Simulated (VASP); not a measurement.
# GaN with r2SCAN: from relaxation to properties, part 3 of 6

What structure and properties does r2SCAN give GaN, and how near are they to the measured ones? The start is a cell from a database of measured crystal structures.

VASP 6.6.1, plane waves and PAW; the level of theory is named at each step.

So far. Step 3 (Second relaxation): It ends with a largest force of 0.004 eV/Å and a pressure of 0.04 GPa. The volume moved by only 0.04 %, so the volume is settled. Step 4 (Single point with fields (r2SCAN)): In this run the pressure is 0.01 GPa, small enough to go on. The relaxed cell has a = 3.189, c = 5.194 Å (conventional setting).

The database entry behind the starting cell differs from later determinations by our own check (about 0.3 % short, ideal inner coordinate), so it need not match the best structure at ambient conditions.

## (5) Bands along the symmetry lines (r2SCAN)

Level of this step: r2SCAN; plane waves and PAW (Ga_d, N) (VASP).

Levels along the symmetry lines show where the bands peak and cross; KPOINTS_OPT computes them in the converged potential.

Input file INCAR:

```
SYSTEM = GaN
PREC = Accurate
ENCUT = 520
EDIFF = 1E-06
NELM = 100
ISMEAR = 0
SIGMA = 0.05
LREAL = .FALSE.
ALGO = Normal
METAGGA = R2SCAN
LASPH = .TRUE.
NBANDS = 32
LORBIT = 11
LWAVE = .FALSE.
LCHARG = .FALSE.
KPAR = 4
```

Input file POSCAR:

```
GaN
1.0
    3.1888555310      0.0000000000      0.0000000000
   -1.5944277655      2.7616298988      0.0000000000
    0.0000000000      0.0000000000      5.1940668973
Ga N
2 2
Direct
    0.3333333333      0.6666666667      0.9991932276
    0.6666666667      0.3333333333      0.4991932276
    0.3333333333      0.6666666667      0.3758067724
    0.6666666667      0.3333333333      0.8758067724
```

Input file KPOINTS:

```
Automatic mesh
0
Gamma
7 7 4
0 0 0
```

Input file KPOINTS_OPT:

```
Line mode
16
Line-mode
Reciprocal
  0.00000000   0.00000000   0.00000000 GAMMA
  0.50000000   0.00000000   0.00000000 M

  0.50000000   0.00000000   0.00000000 M
  0.33333333   0.33333333   0.00000000 K

  0.33333333   0.33333333   0.00000000 K
  0.00000000   0.00000000   0.00000000 GAMMA

  0.00000000   0.00000000   0.00000000 GAMMA
  0.00000000   0.00000000   0.50000000 A

  0.00000000   0.00000000   0.50000000 A
  0.50000000   0.00000000   0.50000000 L

  0.50000000   0.00000000   0.50000000 L
  0.33333333   0.33333333   0.50000000 H

  0.33333333   0.33333333   0.50000000 H
  0.00000000   0.00000000   0.50000000 A

  0.50000000   0.00000000   0.50000000 L
  0.50000000   0.00000000   0.00000000 M

  0.33333333   0.33333333   0.00000000 K
  0.33333333   0.33333333   0.50000000 H
```

PAW data sets: Ga_d and N (PBE family, release 64).

Run with:

```sh
> mpirun -np 4 vasp_std
```

Output:

```text
[... set-up lines as in an earlier step ...]
 entering main loop
       N       E                     dE             d eps       ncg     rms          rms(c)
DAV:   1     0.285569068695E+03    0.28557E+03   -0.16502E+04  1912   0.214E+03
DAV:   2    -0.104068560560E+02   -0.29598E+03   -0.26994E+03  1560   0.521E+02
DAV:   3    -0.522668522554E+02   -0.41860E+02   -0.41213E+02  1800   0.133E+02
DAV:   4    -0.536307655851E+02   -0.13639E+01   -0.13625E+01  1760   0.268E+01
DAV:   5    -0.536525599172E+02   -0.21794E-01   -0.21794E-01  1912   0.336E+00    0.102E+01
DAV:   6    -0.436066042353E+02    0.10046E+02   -0.50028E+00  2504   0.409E+01    0.304E+00
DAV:   7    -0.438004525477E+02   -0.19385E+00   -0.14661E+00  1616   0.789E+00    0.263E+00
DAV:   8    -0.438200756764E+02   -0.19623E-01   -0.51659E-02  2304   0.383E+00    0.724E-01
DAV:   9    -0.438204892463E+02   -0.41357E-03   -0.24871E-02  2048   0.186E+00    0.158E-01
DAV:  10    -0.438206187962E+02   -0.12955E-03   -0.24428E-03  2064   0.385E-01    0.522E-02
DAV:  11    -0.438207676391E+02   -0.14884E-03   -0.23279E-04  1880   0.132E-01    0.177E-02
DAV:  12    -0.438207614619E+02    0.61772E-05   -0.40423E-05  1928   0.742E-02    0.100E-02
DAV:  13    -0.438207580202E+02    0.34417E-05   -0.46845E-06  1784   0.125E-02    0.961E-03
DAV:  14    -0.438207582727E+02   -0.25254E-06   -0.68857E-07  1296   0.764E-03
   1 F= -.43820758E+02 E0= -.43820758E+02  d E =-.188839E-15
 Start KPOINTS_OPT (optional k-point list driver)
k-point batch [1-24\144]
       N       E                     dE             ncg
DAV:   1     0.341081800509E+04   -0.19016E+05     1904
DAV:   2    -0.349081754102E+04   -0.69016E+04     1536
DAV:   3    -0.443944511154E+04   -0.94863E+03     1816
DAV:   4    -0.446899301723E+04   -0.29548E+02     1744
DAV:   5    -0.446941818521E+04   -0.42517E+00     1984
DAV:   6    -0.446943533899E+04   -0.17154E-01     2096
DAV:   7    -0.446943567699E+04   -0.33801E-03     2048
DAV:   8    -0.446943567980E+04   -0.28023E-05     1392
DAV:   9    -0.446943568009E+04   -0.28941E-06     1272
[...]
k-point batch [121-144\144]
       N       E                     dE             ncg
DAV:   1     0.336557594971E+04   -0.32900E+05     1904
DAV:   2    -0.363750641163E+04   -0.70031E+04     1560
DAV:   3    -0.461817772630E+04   -0.98067E+03     1800
DAV:   4    -0.464909272566E+04   -0.30915E+02     1792
DAV:   5    -0.464954537461E+04   -0.45265E+00     1936
DAV:   6    -0.464956198398E+04   -0.16609E-01     2136
DAV:   7    -0.464956229213E+04   -0.30815E-03     2024
DAV:   8    -0.464956229713E+04   -0.50006E-05     1424
DAV:   9    -0.464956229773E+04   -0.60543E-06     1264
```

Run time: 75 s. Hardware: 4 MPI ranks of Intel Xeon 6975P-C (Granite Rapids), shared host; peak memory 0.79 GiB.

Parts of OUTCAR (step 5):

```text
   k-points           NKPTS =     24   k-points in BZ     NKDIM =     24   number of bands    NBANDS=     32

   NELECT =      36.0000    total number of electrons

 E-fermi :   5.3073

 k-point     1 :       0.0000    0.0000    0.0000
  band No.  band energies     occupation
    ...
     14       3.9820      2.00000
     15       3.9820      2.00000
     16       5.0036      2.00000
     17       5.0425      2.00000
     18       5.0425      2.00000
     19       7.3451      0.00000
     20       9.8196      0.00000
     21      14.9650      0.00000
     22      15.5982      0.00000
     23      15.5982      0.00000
    ...

  Total       -0.0035014     -0.0035014     -0.0355179      0.0000000      0.0000000      0.0000000
  in kB       -0.1226436     -0.1226436     -1.2440858      0.0000000      0.0000000      0.0000000
  external PRESSURE =      -0.4964576 kB  Pullay stress =       0.0000000 kB

 POSITION                                       TOTAL-FORCE (eV/Angst)
 -----------------------------------------------------------------------------------
     -0.00000      1.84109      5.18988        -0.000000     -0.000000     -0.003420
      1.59443      0.92054      2.59284         0.000000      0.000000     -0.003420
     -0.00000      1.84109      1.95197         0.000000      0.000000      0.003420
      1.59443      0.92054      4.54900         0.000000      0.000000      0.003420
 -----------------------------------------------------------------------------------
    total drift:                                0.000002      0.000004      0.035217

  FREE ENERGIE OF THE ION-ELECTRON SYSTEM (eV)
  ---------------------------------------------------
  free  energy   TOTEN  =       -43.8207582727 eV

  energy  without entropy=      -43.8207582727  energy(sigma->0) =      -43.82075827

[... 9 parts as in an earlier step ...]

[... 7 further parts left out ...]
```

Spin-orbit coupling is off here; it would split degenerate levels.

This step gave:

```yaml
bands: 32
fermi_energy: 5.307 eV
pressure: -0.04965 GPa
least_gap_on_mesh_and_path: 2.302 eV
least_direct_gap_on_mesh_and_path: 2.303 eV
```

The electronic bands at the labelled points (eV, zero at the valence-band top; v1 is the highest filled band, c1 the lowest empty one):

```tsv
point	v4	v3	v2	v1	c1	c2	c3	c4
Γ	-1.06	-0.04	0.00	0.00	2.30	4.78	9.92	10.56
M	-4.28	-2.82	-2.23	-1.02	5.56	6.09	6.53	9.30
K	-5.38	-3.03	-3.03	-2.78	5.59	8.47	8.47	9.05
Γ	-1.06	-0.04	0.00	0.00	2.30	4.78	9.92	10.56
A	-0.54	-0.54	-0.54	-0.54	4.73	4.73	9.15	9.15
L	-1.99	-1.99	-1.94	-1.94	4.87	4.87	8.38	8.38
H	-4.27	-4.27	-1.52	-1.52	6.98	6.98	7.86	7.86
A	-0.54	-0.54	-0.54	-0.54	4.73	4.73	9.15	9.15
jump to L	-1.99	-1.99	-1.94	-1.94	4.87	4.87	8.38	8.38
M	-4.28	-2.82	-2.23	-1.02	5.56	6.09	6.53	9.30
jump to K	-5.38	-3.03	-3.03	-2.78	5.59	8.47	8.47	9.05
H	-4.27	-4.27	-1.52	-1.52	6.98	6.98	7.86	7.86
```

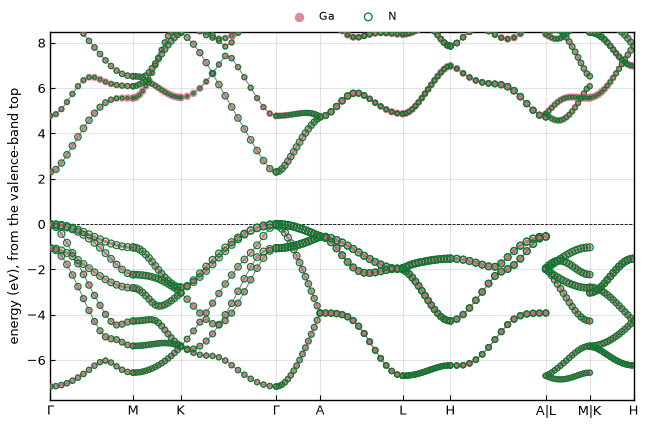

Electronic bands along the path; dots are coloured as in the legend, and their area grows with the weight.

The path finds the gap of the mesh within 0.02 eV, so the mesh comes close to both band edges.

## (6) Total and projected DOS (r2SCAN)

A density of states needs more k-points than a total energy; ISMEAR = -5 takes tetrahedra, and LORBIT projects the states on the PAW spheres. The mesh is finer than in the run before.

INCAR, as its differences from that of step 5:

```diff
@@ -5,3 +5,3 @@
 NELM = 100
-ISMEAR = 0
+ISMEAR = -5
 SIGMA = 0.05
@@ -16 +16,2 @@
 KPAR = 4
+NEDOS = 2001
```

POSCAR is that of step 5.

Input file KPOINTS:

```
Automatic mesh
0
Gamma
10 10 6
0 0 0
```

Run with:

```sh
> mpirun -np 4 vasp_std
```

Output:

```text
[... set-up lines as in an earlier step ...]
 entering main loop
       N       E                     dE             d eps       ncg     rms          rms(c)
DAV:   1     0.284207880507E+03    0.28421E+03   -0.16670E+04  4384   0.214E+03
DAV:   2    -0.948364638185E+01   -0.29369E+03   -0.26954E+03  3608   0.512E+02
DAV:   3    -0.522010626185E+02   -0.42717E+02   -0.41999E+02  4264   0.134E+02
DAV:   4    -0.536290596462E+02   -0.14280E+01   -0.14262E+01  4104   0.274E+01
DAV:   5    -0.536526334855E+02   -0.23574E-01   -0.23573E-01  4416   0.351E+00    0.102E+01
DAV:   6    -0.436074551830E+02    0.10045E+02   -0.50462E+00  5752   0.409E+01    0.304E+00
DAV:   7    -0.438016119770E+02   -0.19416E+00   -0.14722E+00  3832   0.789E+00    0.264E+00
DAV:   8    -0.438209880404E+02   -0.19376E-01   -0.51649E-02  5424   0.378E+00    0.750E-01
DAV:   9    -0.438216561246E+02   -0.66808E-03   -0.24328E-02  4688   0.180E+00    0.160E-01
DAV:  10    -0.438217728334E+02   -0.11671E-03   -0.22981E-03  4672   0.358E-01    0.593E-02
DAV:  11    -0.438219183861E+02   -0.14555E-03   -0.24144E-04  4696   0.156E-01    0.204E-02
DAV:  12    -0.438219090495E+02    0.93366E-05   -0.53109E-05  4224   0.819E-02    0.764E-03
DAV:  13    -0.438219050510E+02    0.39985E-05   -0.64798E-06  4336   0.145E-02    0.954E-03
DAV:  14    -0.438219053887E+02   -0.33764E-06   -0.78048E-07  3120   0.917E-03
   1 F= -.43821905E+02 E0= -.43821905E+02  d E =0.000000E+00
```

Wall time 47 s (4 MPI ranks); peak memory 0.82 GiB.

OUTCAR, selected parts (step 6):

```text
   k-points           NKPTS =     56   k-points in BZ     NKDIM =     56   number of bands    NBANDS=     32

   NELECT =      36.0000    total number of electrons

 E-fermi :   5.0479

 k-point     1 :       0.0000    0.0000    0.0000
  band No.  band energies     occupation
    ...
     14       3.9814      2.00000
     15       3.9814      2.00000
     16       5.0029      2.00000
     17       5.0418      2.00000
     18       5.0418      2.00000
     19       7.3447      0.00000
     20       9.8193      0.00000
     21      14.9644      0.00000
     22      15.5980      0.00000
     23      15.5981      0.00000
    ...

  Total       -0.0068127     -0.0068127     -0.0319315      0.0000000      0.0000000      0.0000000
  in kB       -0.2386298     -0.2386298     -1.1184643      0.0000000      0.0000000      0.0000000
  external PRESSURE =      -0.5319079 kB  Pullay stress =       0.0000000 kB

 POSITION                                       TOTAL-FORCE (eV/Angst)
 -----------------------------------------------------------------------------------
     -0.00000      1.84109      5.18988         0.000000      0.000000     -0.003525
      1.59443      0.92054      2.59284        -0.000000      0.000000     -0.003525
     -0.00000      1.84109      1.95197        -0.000000     -0.000000      0.003525
      1.59443      0.92054      4.54900        -0.000000      0.000000      0.003525
 -----------------------------------------------------------------------------------
    total drift:                                0.000002      0.000004      0.035284

  FREE ENERGIE OF THE ION-ELECTRON SYSTEM (eV)
  ---------------------------------------------------
  free  energy   TOTEN  =       -43.8219053887 eV

  energy  without entropy=      -43.8219053887  energy(sigma->0) =      -43.82190539

[... 7 parts as in an earlier step ...]

[... 9 further parts left out ...]
```

This step gave:

```
irreducible k-points : 56
Fermi energy         : 5.048 eV
pressure             : -0.05319 GPa
```

The density of states has structure finer than the step of the table below, so its rows give means over 1 eV, whole bins alone (the curve runs from -12.0 to 10.2 eV). Peaks (eV: height): total -11.9: 3.71, -6.0: 3.17, -1.6: 4.09, 8.8: 4.33; N p -6.0: 0.902, -1.6: 2.07, 8.8: 1.20; Ga p -4.1: 0.258, -1.6: 0.615, 6.0: 0.349, 8.8: 0.478; Ga d -11.9: 2.13, -1.6: 0.269, 8.8: 0.308; Ga s -6.0: 1.00, 6.1: 0.298, 8.8: 0.869.

States under -12.0 eV and over 10.2 eV are left out. Table of density of states by energy, zero at the valence-band top; means over each step; values in states/eV/cell:

```tsv
energy (eV)	total	N p	Ga p	Ga d	Ga s	N s
-8	0	0	0	0	0	0
-7	0.270	0.0737	0.0183	0.00662	0.0779	0.00268
-6	2.08	0.590	0.116	0.0684	0.624	0.0473
-5	1.06	0.317	0.0958	0.0565	0.208	0.0571
-4	1.32	0.469	0.199	0.0646	0.120	0.0376
-3	1.93	0.799	0.327	0.0967	0.0821	0.0280
-2	2.91	1.40	0.455	0.183	0.0522	0.0183
-1	2.16	1.16	0.267	0.185	0.0140	0.00657
0	0.291	0.171	0.0212	0.0341	2.0e-4	1.6e-4
1	0	0	0	0	0	0
2	1.9e-4	8.2e-6	0	0	4.6e-5	5.1e-5
3	0.0342	0.00498	9.4e-4	1.9e-4	0.00681	0.00894
4	0.144	0.0277	0.00815	0.00109	0.0244	0.0312
5	1.03	0.127	0.132	0.0415	0.161	0.141
6	1.86	0.233	0.263	0.127	0.266	0.159
7	1.09	0.192	0.130	0.0749	0.190	0.0674
8	1.81	0.403	0.212	0.141	0.359	0.0372
9	1.97	0.508	0.258	0.140	0.376	0.0162
```

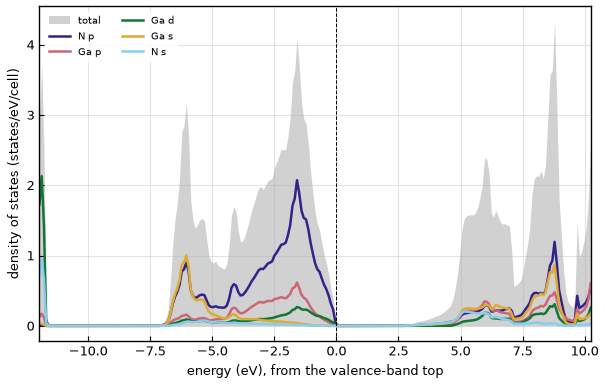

Density of states against energy.

The gap on this mesh is 2.30 eV. In the top eV of the valence band the largest shares in the PAW spheres are N p 57 %, Ga d 10 % and Ga p 10 %; in the lowest eV of the conduction band, N s 27 %, Ga s 21 % and N p 13 %. The rest lies in smaller channels or between the spheres.

[end of part 3 of 6]

[Lines on the potential files, build, host, timing and source positions are cut from VASP's logs without a mark.]

[Logs are printed without paths, hosts, clocks, repeated set-up lines and the standing remarks that a program may print on its own settings, such as how far it seeks lower states.]

[Hosts, paths, dates, database ids (printed as entryN), source tags and the programs' standing remarks are cut or masked in the printed files.]

[A measured line is paired with the nearest computed mode of its activity, which favours agreement.]

[In band tables of VASP the shares of atoms and orbitals are scaled to a sum of 1 inside the atoms' spheres.]
